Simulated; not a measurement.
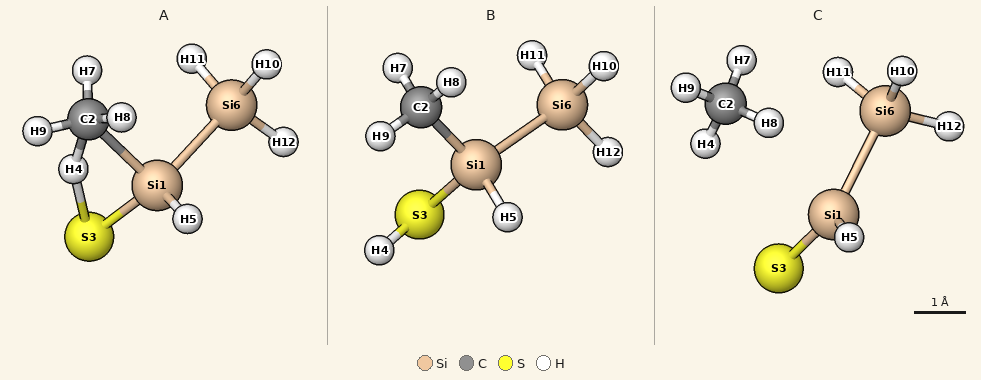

Three geometries of CH8SSi2: a saddle point and the two minima that it joins, in shuffled order. The picture is a ball-and-stick view, seen at a tilt. Sticks join atoms that are closer than about 1.2 times the sum of their covalent radii (a little more with hydrogen).

Stationary points at PBE0-D4/def2-TZVP, single-point energies with CCSD(T)/CBS, B3LYP-D4, PBE0-D4, wB97M-V, B2PLYP, PBE-QIDH (def2-TZVPP where no basis is named). The energies are electronic, without zero-point or thermal terms, and both ends are the minima reached downhill from the saddle, with any fragments still in contact. CCSD(T)/CBS stands for a frozen-core estimate: MP2 correlation extrapolated from def2-TZVPP and def2-QZVPP, CCSD(T) minus MP2 from the smaller set.

### Identify the saddle point and describe the reaction.

Frame A is the saddle point. Counted by bonded pieces, B holds CH₈SSi₂ and C holds CH₄ + Si₂H₄S. From B over the saddle to C, a bond forms: C2–H4 (3.41 → 1.35 → 1.09 Å). Bonds break: Si1–C2 (1.87 → 2.10 → 3.41 Å), S3–H4 (1.34 → 1.84 → 3.56 Å). The saddle has one imaginary mode, 1265i cm⁻¹. With CCSD(T)/CBS the barrier is 55.8 kcal/mol from B and 33.0 kcal/mol from C, and C lies 22.8 kcal/mol above B.

```
      level  barrier from B (kcal/mol)  barrier from C (kcal/mol)  C less B (kcal/mol)
CCSD(T)/CBS                       55.8                       33.0                 22.8
   B3LYP-D4                       55.2                       34.5                 20.7
    PBE0-D4                       52.5                       27.6                 24.9
    wB97M-V                       56.5                       32.2                 24.2
     B2PLYP                       55.9                       34.8                 21.1
   PBE-QIDH                       55.4                       29.3                 26.0
```

Against CCSD(T)/CBS, B2PLYP comes closest on the barrier from B (+0.1 kcal/mol) and PBE0-D4 misses most (−3.3 kcal/mol).

Timing: 18 of the runs behind this (inputs of 12 atoms) took 2.6 s to 2.3 min of wall time each (median 5.5 s), on 4 threads of Arm Neoverse V2. For example: B3LYP-D4/def2-TZVPP (3 runs), 2.6 to 2.8 s each; PBE0-D4/def2-TZVPP (3 runs), 2.9 to 3.3 s each; wB97M-V/def2-TZVPP (3 runs), 8 to 9.5 s each; PBE0-D4/def2-TZVP vibrational analysis (3 runs), 2.1 to 2.3 min each. Launch command: `dft run in.yaml --threads 4 --pin off --events-out ev --progress --plain --max-ram 9574MiB`. This isn't a like-for-like benchmark. The hosts were shared, so the times are rough. The program was a development build.
